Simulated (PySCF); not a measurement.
**AtPb (doublet): density, localisation and related maps**

```yaml
atoms:
  - { symbol: At, position_ang: [0.0000, 0.0000, -1.4475] }
  - { symbol: Pb, position_ang: [0.0000, 0.0000, 1.4615] }
```

Core potentials replace the inner electrons of At and Pb.

The calculation used PBE0/def2-SVP, non-relativistic Hamiltonian with scalar-relativistic core potentials where named, at a bond length of 2.909 Å (PySCF 2.14.0).

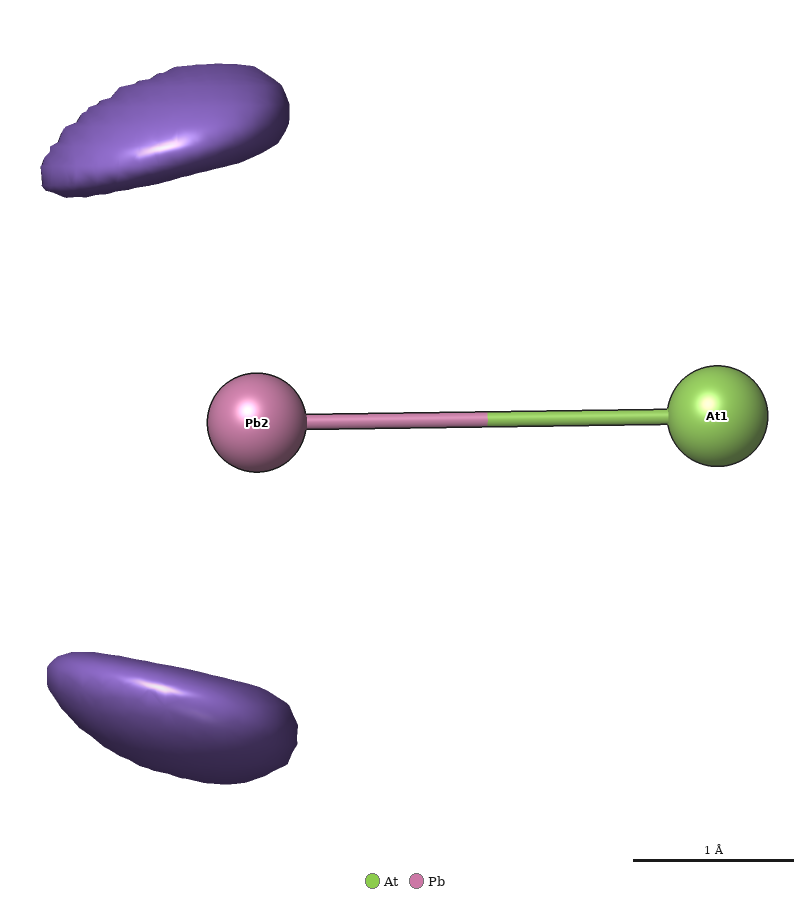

Figure 1. Isosurface of the ELF at 0.85 (purple), seen from one side. Only the valence region is drawn (cores and ρ < 0.01 e/Å³ removed).

What do the ELF domains correspond to?

Answer. The ELF exceeds this value in two lobes on Pb, pointing away from the bonds (non-bonding electrons). Profiles from the grid: At–Pb (2.91 Å): the ELF peaks at about 0.55 in the valence shell of At, 1.2 Å from its nucleus, and drops to about 0.20 between the two atoms.

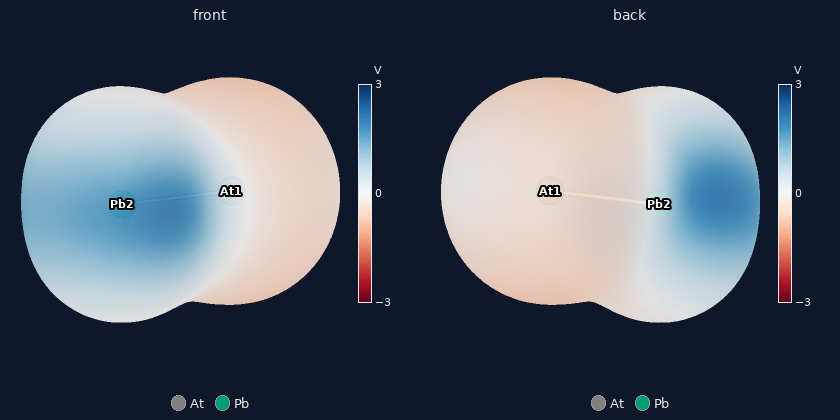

Figure 2. The electrostatic potential painted on the density surface at 0.001 e/bohr³, seen from the front and from behind; red is negative and blue positive.

Where is the surface potential most negative and most positive?

Answer. The most negative region (about −0.7 V, or −16 kcal/mol for a unit charge) lies over At1, the most positive (about +2.1 V, or +48 kcal/mol for a unit charge) over Pb2.

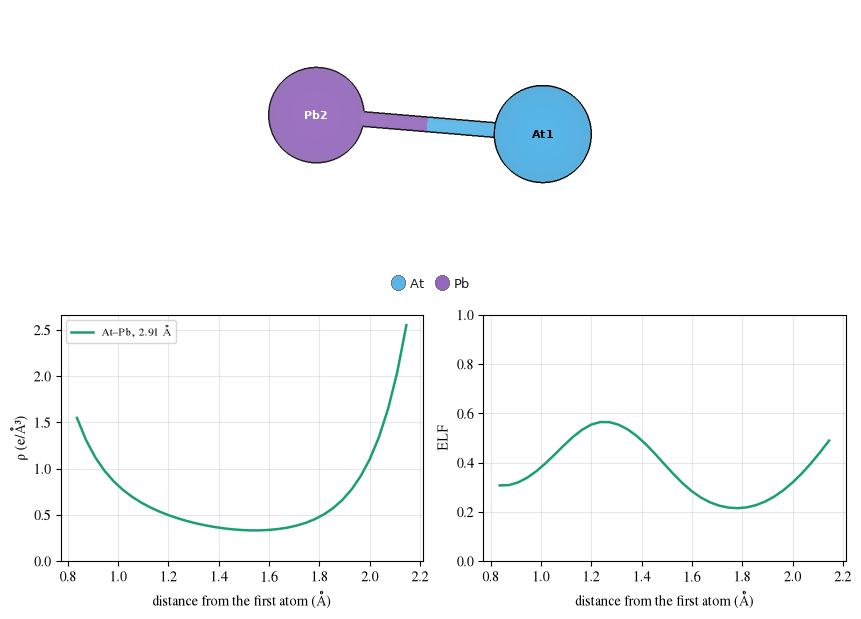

Figure 3. Electron density and ELF along straight lines between neighbouring atoms. The curves leave out the atomic cores. The structure is drawn too.

What can be read from the curves?

Answer. At–Pb (2.91 Å): the density is about 0.34 e/Å³ at the midpoint; the ELF peaks at about 0.55 in the valence shell of At, 1.2 Å from its nucleus, and drops to about 0.20 between the two atoms.
